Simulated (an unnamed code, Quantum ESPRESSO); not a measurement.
# BaO(001): dielectric constant from slabs in a field, part 4 of 7

Wanted: electronic and ionic screening from finite-field slabs, the first being BaO(001), 5 layers.

Quantum ESPRESSO 7.5; plane-wave DFT, LDA, GBRV ultrasoft pseudopotentials; geometry by the unnamed code with PAW datasets.

So far. Step 6 (Potential by pp.x, 5 layers): The slope in the vacuum is 0.100 eV/Å for an applied 0.10 V/Å, as it should be. Step 7 (Clamped-ion dielectric constant from the field inside …): ε = 0.0999 / 0.0240 = 4.16.

**8. Relaxation with pw.x, 5 layers: ions relaxed in a field of 0.0 V/Å**

For the ionic share, the slab is first relaxed tightly without a field, by the same code.

Contents of n5.r0.in:

```
&control
  prefix = 'n5.r0'
  outdir = './out'
  pseudo_dir = './pseudo'
  nstep = 30
  forc_conv_thr = 5e-05
  calculation = 'relax'
  tefield = .true.
  dipfield = .true.
  etot_conv_thr = 1e-07
/
&system
  ibrav = 0
  nat = 10
  ntyp = 2
  ecutwfc = 40
  ecutrho = 200
  occupations = 'fixed'
  edir = 3
  emaxpos = 0.97
  eopreg = 0.04
  eamp = 0.0
/
&electrons
  conv_thr = 1e-10
  mixing_beta = 0.5
  electron_maxstep = 120
/
&ions
/
ATOMIC_SPECIES
  Ba  137.3270  ba_lda_v1.uspp.F.UPF
  O   15.9990  o_lda_v1.2.uspp.F.UPF
CELL_PARAMETERS angstrom
  3.96686904250000 0.00000000000000 0.00000000000000
  0.00000000000000 3.96686904250000 0.00000000000000
  0.00000000000000 0.00000000000000 27.22000000000000
ATOMIC_POSITIONS crystal
  Ba  0.000000000000 0.000000000000 0.297719411348
  O   0.500000000000 0.500000000000 0.302552480483
  Ba  0.500000000000 0.500000000000 0.397474501464
  O   -0.000000000000 0.000000000000 0.394790887951
  Ba  -0.000000000000 0.000000000000 0.499999989363
  O   0.500000000000 0.500000000000 0.499999997528
  Ba  0.500000000000 0.500000000000 0.602525499756
  O   0.000000000000 0.000000000000 0.605209121221
  Ba  0.000000000000 0.000000000000 0.702280582741
  O   0.500000000000 0.500000000000 0.697447528143
K_POINTS automatic
  6 6 1 0 0 0
```

The run is started by

```sh
OMP_NUM_THREADS=1 mpirun -n 8 pw.x -nk 2 -in n5.r0.in > n5.r0.out
```

The log of the run:

```text
[banner, memory and clock lines left out]
Program PWSCF v.7.5 starts
[citation notice left out]

[...]
bravais-lattice index     =            0
     lattice parameter (alat)  =       7.4963  a.u.
     unit-cell volume          =    2890.5498 (a.u.)^3
     number of atoms/cell      =           10
     number of atomic types    =            2
     number of electrons       =        80.00
     number of Kohn-Sham states=           40
     kinetic-energy cutoff     =      40.0000  Ry
     charge density cutoff     =     200.0000  Ry
     scf convergence threshold =      1.0E-10
     mixing beta               =       0.5000
     number of iterations used =            8  plain     mixing
     energy convergence thresh.=      1.0E-07
     force convergence thresh. =      5.0E-05
     Exchange-correlation= SLA  PZ   NOGX NOGC
                           (   1   1   0   0   0   0   0)
     nstep                     =           30

[...]
PseudoPot. # 1 for Ba read from file:
     ./pseudo/ba_lda_v1.uspp.F.UPF
     Pseudo is Ultrasoft + core correction, Zval = 10.0
     Generated by new atomic code, or converted to UPF format
     Using radial grid of  907 points,  7 beta functions with:
                l(1) =   0
                l(2) =   0
                l(3) =   1
                l(4) =   1
                l(5) =   2
                l(6) =   2
                l(7) =   3
     Q(r) pseudized with  6 coefficients,  rinner =    1.700   1.700   1.700
                                                       1.700   1.700   1.700
                                                       1.700

     PseudoPot. # 2 for O  read from file:
     ./pseudo/o_lda_v1.2.uspp.F.UPF
     Pseudo is Ultrasoft + core correction, Zval =  6.0
     Generated by new atomic code, or converted to UPF format
     Using radial grid of  737 points,  5 beta functions with:
                l(1) =   0
                l(2) =   0
                l(3) =   1
                l(4) =   1
                l(5) =   2
     Q(r) pseudized with  8 coefficients,  rinner =    0.900   0.900   0.900
                                                       0.900   0.900

     atomic species   valence    mass     pseudopotential
     Ba               10.00   137.32700     Ba( 1.00)
     O                 6.00    15.99900     O ( 1.00)

     No symmetry found

[...]
number of k points=    20
[...]
Dense  grid:   138011 G-vectors     FFT dimensions: (  36,  36, 240)

     Smooth grid:    98683 G-vectors     FFT dimensions: (  32,  32, 216)

     Check: negative core charge=   -0.000001

     Initial potential from superposition of free atoms

     starting charge      79.9364, renormalised to      80.0000

     negative rho (up, down):  4.879E-01 0.000E+00

     Adding external electric field

     Computed dipole along edir(3) :
        Dipole               -0.0000 Ry au,         -0.0000 Debye
        Dipole field         -0.0000 Ry au,

        Potential amp.        0.0000 Ry
        Total length         49.3808 bohr

     Starting wfcs are   85 randomized atomic wfcs

     Self-consistent Calculation

     iteration #  1     ecut=    40.00 Ry     beta= 0.50
     Davidson diagonalization with overlap
     ethr =  1.00E-02,  avg # of iterations =  1.0

     negative rho (up, down):  4.732E-01 0.000E+00

     Adding external electric field

     Computed dipole along edir(3) :
        Dipole                0.0015 Ry au,          0.0038 Debye
        Dipole field          0.0000 Ry au,

        Potential amp.       -0.0006 Ry
        Total length         49.3808 bohr

     total energy              =    -512.60578373 Ry
     estimated scf accuracy    <       4.11855363 Ry

     iteration #  2     ecut=    40.00 Ry     beta= 0.50
[...]
negative rho (up, down):  4.630E-01 0.000E+00

[...]
Dipole               -0.0001 Ry au,         -0.0004 Debye
[...]
total energy              =    -513.36489451 Ry
     estimated scf accuracy    <       5.34938307 Ry

     iteration #  3     ecut=    40.00 Ry     beta= 0.50
[...]
negative rho (up, down):  4.583E-01 0.000E+00

[...]
Dipole               -0.0010 Ry au,         -0.0024 Debye
[...]
total energy              =    -514.22870621 Ry
     estimated scf accuracy    <       0.12762730 Ry

     iteration #  4     ecut=    40.00 Ry     beta= 0.50
[...]
negative rho (up, down):  4.458E-01 0.000E+00

[...]
Dipole                0.0023 Ry au,          0.0060 Debye
[...]
total energy              =    -514.24803914 Ry
     estimated scf accuracy    <       0.11629473 Ry

     iteration #  5     ecut=    40.00 Ry     beta= 0.50
[...]
negative rho (up, down):  4.472E-01 0.000E+00

[...]
Dipole               -0.0019 Ry au,         -0.0048 Debye
[...]
total energy              =    -514.27015257 Ry
     estimated scf accuracy    <       0.02707681 Ry

     iteration #  6     ecut=    40.00 Ry     beta= 0.50
[...]
negative rho (up, down):  4.476E-01 0.000E+00

[...]
Dipole                0.0002 Ry au,          0.0005 Debye
[...]
total energy              =    -514.27428885 Ry
     estimated scf accuracy    <       0.00282128 Ry

[...]
iteration # 17     ecut=    40.00 Ry     beta= 0.50
[...]
negative rho (up, down):  4.479E-01 0.000E+00

[...]
Dipole                0.0000 Ry au,          0.0000 Debye
[...]
total energy              =    -514.27432099 Ry
     estimated scf accuracy    <          3.2E-09 Ry

     iteration # 18     ecut=    40.00 Ry     beta= 0.50
[...]
Dipole                0.0000 Ry au,          0.0000 Debye
[...]
End of self-consistent calculation

          k = 0.0000 0.0000 0.0000 ( 12407 PWs)   bands (ev):

   -23.6118 -23.6067 -23.5561 -23.0392 -23.0199 -12.6088 -12.5962 -12.4965
   -12.2973 -12.2354  -9.2639  -8.9045  -8.5751  -8.5713  -8.5713  -8.4968
    -8.4968  -8.4506  -8.4506  -7.9756  -7.9756  -7.9078  -7.9078  -7.8496
    -7.8438   1.1238   1.1845   1.5892   1.8627   1.8627   1.8770   1.9327
     1.9327   2.0038   2.0038   2.1439   2.1439   2.1600   2.1600   2.2850

          k = 0.0000 0.1667 0.0000 ( 12399 PWs)   bands (ev):

   -23.5885 -23.5853 -23.5344 -23.0223 -23.0080 -12.7069 -12.6942 -12.6039
   -12.4035 -12.3455  -9.1963  -8.8713  -8.5517  -8.5216  -8.5123  -8.4559
    -8.4492  -8.4174  -8.4131  -7.9684  -7.9478  -7.9245  -7.8946  -7.8934
    -7.8435   1.0401   1.1041   1.4660   1.5187   1.5299   1.5855   1.5914
     1.6567   1.7120   1.7303   1.7779   1.8819   1.8891   1.9005   2.2486

[...]
highest occupied level (ev):     2.2850

!    total energy              =    -514.27432099 Ry
     estimated scf accuracy    <          5.6E-11 Ry

     The total energy is the sum of the following terms:
     one-electron contribution =   -3156.48294663 Ry
     hartree contribution      =    1607.37425473 Ry
     xc contribution           =    -174.85208267 Ry
     ewald contribution        =    1209.68645358 Ry
     electric field correction =       0.00000000 Ry

     convergence has been achieved in  20 iterations

     negative rho (up, down):  4.479E-01 0.000E+00

     Forces acting on atoms (cartesian axes, Ry/au):

     atom    1 type  1   force =     0.00000000   -0.00000000    0.01206093
     atom    2 type  2   force =    -0.00000000    0.00000000    0.00584065
     atom    3 type  1   force =     0.00000000    0.00000000   -0.00027542
     atom    4 type  2   force =    -0.00000000   -0.00000000   -0.00075442
     atom    5 type  1   force =     0.00000000    0.00000000    0.00000040
     atom    6 type  2   force =    -0.00000000   -0.00000000    0.00000016
     atom    7 type  1   force =     0.00000000   -0.00000000    0.00027523
     atom    8 type  2   force =    -0.00000000   -0.00000000    0.00075453
     atom    9 type  1   force =     0.00000000    0.00000000   -0.01206150
     atom   10 type  2   force =     0.00000000    0.00000000   -0.00584055

     Total force =     0.018986     Total SCF correction =     0.000009

     BFGS Geometry Optimization
     Energy error            =      3.6E-04 Ry
     Gradient error          =      1.2E-02 Ry/Bohr

     number of scf cycles    =   1
     number of bfgs steps    =   0

     energy             new  =    -514.2743209863 Ry

     new trust radius        =       0.0120615024 bohr
     new conv_thr            =            1.0E-10 Ry

ATOMIC_POSITIONS (crystal)
Ba               0.0000000001       -0.0000000000        0.2979538849
O                0.5000000000        0.5000000000        0.3026660271
Ba               0.5000000001        0.5000000001        0.3974691471
O               -0.0000000001       -0.0000000000        0.3947762214
Ba               0.0000000000        0.0000000000        0.4999999971
O                0.4999999999        0.4999999998        0.5000000006
Ba               0.5000000000        0.5000000000        0.6025308505
O               -0.0000000002       -0.0000000002        0.6052237898
Ba               0.0000000001        0.0000000002        0.7020460981
O                0.5000000000        0.5000000000        0.6973339834

[...]
NEW-OLD atomic charge density approx. for the potential

     Check: negative core charge=   -0.000001

     negative rho (up, down):  4.480E-01 0.000E+00

     Adding external electric field

     Computed dipole along edir(3) :
        Dipole                0.0000 Ry au,          0.0000 Debye
        Dipole field          0.0000 Ry au,

        Potential amp.       -0.0000 Ry
        Total length         49.3808 bohr

[...]
!    total energy              =    -514.27466907 Ry
[...]
Total force =     0.017499     Total SCF correction =     0.000022
[...]
number of bfgs steps    =   1
[...]
energy             new  =    -514.2746690716 Ry
[...]
WARNING: bfgs curvature condition failed, Theta= 0.871
     new trust radius        =       0.0132676527 bohr
[...]
!    total energy              =    -514.27502878 Ry
[...]
Total force =     0.016024     Total SCF correction =     0.000024
[...]
number of bfgs steps    =   2
[...]
energy             new  =    -514.2750287804 Ry
[...]
new trust radius        =       0.0199014790 bohr
[...]
!    total energy              =    -514.27552666 Ry
[...]
Total force =     0.014170     Total SCF correction =     0.000007
[...]
number of bfgs steps    =   3
[...]
energy             new  =    -514.2755266597 Ry
[...]
new trust radius        =       0.0298522185 bohr
[...]
!    total energy              =    -514.28004720 Ry
[...]
Total force =     0.005689     Total SCF correction =     0.000005
[...]
number of bfgs steps    =  13
[...]
energy             new  =    -514.2800471963 Ry
[...]
new trust radius        =       0.0125406182 bohr
[...]
Self-consistent Calculation

     iteration #  1     ecut=    40.00 Ry     beta= 0.50
     Davidson diagonalization with overlap
     ethr =  1.00E-06,  avg # of iterations =  3.1

     Threshold (ethr) on eigenvalues was too large:
     Diagonalizing with lowered threshold

     Davidson diagonalization with overlap
     ethr =  5.41E-08,  avg # of iterations =  3.3

     negative rho (up, down):  4.436E-01 0.000E+00

     Adding external electric field

     Computed dipole along edir(3) :
        Dipole                0.0000 Ry au,          0.0000 Debye
        Dipole field          0.0000 Ry au,

        Potential amp.       -0.0000 Ry
        Total length         49.3808 bohr

     total energy              =    -514.28009264 Ry
     estimated scf accuracy    <       0.00005227 Ry

[...]
iteration # 11     ecut=    40.00 Ry     beta= 0.50
[...]
negative rho (up, down):  4.436E-01 0.000E+00

[...]
Dipole                0.0000 Ry au,          0.0000 Debye
[...]
End of self-consistent calculation

          k = 0.0000 0.0000 0.0000 ( 12407 PWs)   bands (ev):

   -23.5981 -23.5816 -23.5494 -23.0090 -22.9815 -12.8216 -12.8172 -12.6718
   -12.3758 -12.3007  -9.3123  -8.8569  -8.6242  -8.6242  -8.4957  -8.4957
    -8.4637  -8.4450  -8.4450  -7.9621  -7.9621  -7.8720  -7.8720  -7.7680
    -7.7055   0.9856   1.0634   1.5501   1.6813   1.6813   1.7761   1.7761
     1.8756   1.8756   1.8925   2.0963   2.0963   2.1141   2.1141   2.3828

          k = 0.0000 0.1667 0.0000 ( 12399 PWs)   bands (ev):

   -23.5704 -23.5591 -23.5288 -22.9927 -22.9723 -12.9163 -12.9110 -12.7759
   -12.4793 -12.4085  -9.2411  -8.8243  -8.5741  -8.5593  -8.4601  -8.4444
    -8.4357  -8.4139  -8.4062  -7.9615  -7.9365  -7.8943  -7.8637  -7.8279
    -7.7070   0.9102   0.9926   1.2886   1.3729   1.4043   1.4664   1.4901
     1.4991   1.6018   1.6785   1.7278   1.8338   1.8541   1.8915   2.3473

[...]
-12.7053 -12.6463  -8.9060  -8.7003  -8.6769  -8
```

Hardware: 8 MPI ranks of Arm Neoverse V2, shared host.

The steps of the relaxation:

```tsv
step	energy less that of the first step (eV)	largest force (eV/Å)
1	0.0000	0.3101
2	-0.0047	0.2758
3	-0.0096	0.2396
4	-0.0164	0.1884
5	-0.0251	0.1707
6	-0.0352	0.1614
7	-0.0438	0.1833
8	-0.0479	0.1958
9	-0.0539	0.1912
10	-0.0630	0.1677
11	-0.0720	0.1259
12	-0.0738	0.1203
13	-0.0760	0.0879
14	-0.0779	0.0745
15	-0.0787	0.0479
16	-0.0791	0.0202
17	-0.0791	0.0060
18	-0.0792	0.0019
19	-0.0792	0.0010
```

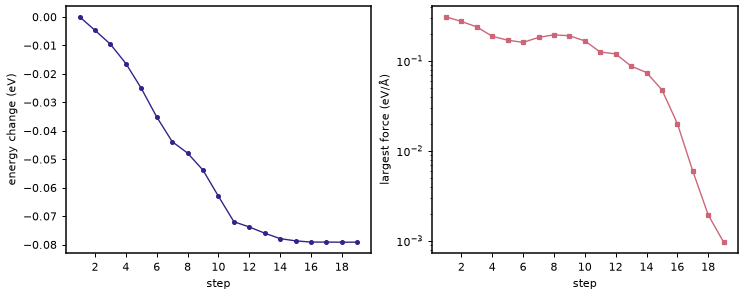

Energy and largest force along the relaxation.

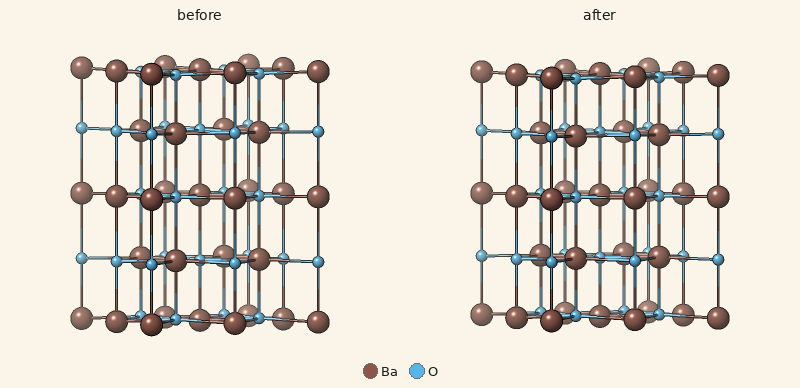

Before and after, at one scale.

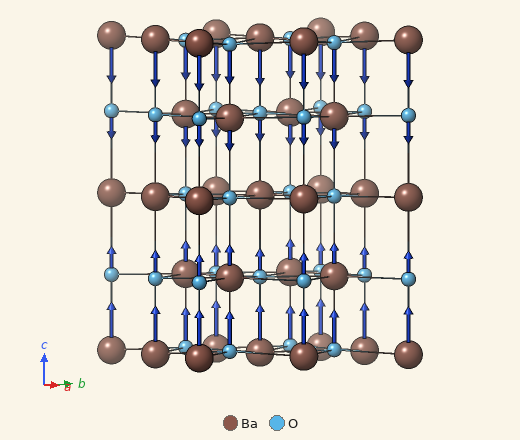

Displacements in the relaxation, exaggerated; the longest in the cell stands for 0.17 Å. 2×2×1 cells are drawn. Some periodic images of atoms are drawn too.

The atoms that moved most (Å):

```tsv
atom	dx	dy	dz	length
Ba9	0.000	0.000	-0.170	0.170
Ba1	0.000	0.000	0.170	0.170
O10	0.000	0.000	-0.160	0.160
O2	0.000	0.000	0.160	0.160
O8	0.000	0.000	-0.106	0.106
O4	0.000	0.000	0.106	0.106
Ba7	0.000	0.000	-0.102	0.102
Ba3	0.000	0.000	0.102	0.102
```

Final coordinates:

```xyz
10
Lattice="3.9669 0.0000 0.0000 0.0000 3.9669 0.0000 0.0000 0.0000 27.2200" Properties=species:S:1:pos:R:3
Ba    0.0000    0.0000    8.2744
O     1.9834    1.9834    8.3954
Ba    1.9834    1.9834   10.9209
O     0.0000    0.0000   10.8518
Ba    0.0000    0.0000   13.6100
O     1.9834    1.9834   13.6100
Ba    1.9834    1.9834   16.2991
O     0.0000    0.0000   16.3682
Ba    0.0000    0.0000   18.9456
O     1.9834    1.9834   18.8246
```

The relaxation lowers the energy by 8 meV an atom.

Numbers from this step:

- free energy: -6997.1377 eV
- dipole along the normal: 0 e·Å
- valence top, on the run's zero: 2.383 eV

**9. Electrostatic potential, 5 layers**

Contents of n5.r0.pot.in:

```
&inputpp
  prefix = 'n5.r0'
  outdir = './out'
  filplot = 'n5.r0.pot.dat'
  plot_num = 11
/
```

The run is started by

```sh
OMP_NUM_THREADS=1 mpirun -n 8 pp.x -in n5.r0.pot.in > n5.r0.pot.out
```

Hardware: 8 MPI ranks.

This step gave:

```
slope of the potential above                                          : 2.45e-4 eV/Å
upper vacuum line continued to the top atoms, over the valence top    : 3.500 eV
slope of the potential below                                          : -1.73e-4 eV/Å
lower vacuum line continued to the bottom atoms, over the valence top : 3.501 eV
vacuum level at the upper face over the valence top of the mesh       : 3.502 eV
vacuum level at the lower face over the valence top of the mesh       : 3.502 eV
```

[end of part 4 of 7]

[Logs are printed without paths, hosts, clocks, repeated set-up lines and the standing remarks that a program may print on its own settings, such as how far it seeks lower states.]

[Hosts, paths, dates, database ids (printed as entryN), source tags and the programs' standing remarks are cut or masked in the printed files.]

[Maps of the electrostatic potential energy from the unnamed code leave out the sawtooth potential of an applied field or a dipole correction, so their vacuum need not be flat; planar profiles and work functions include it.]
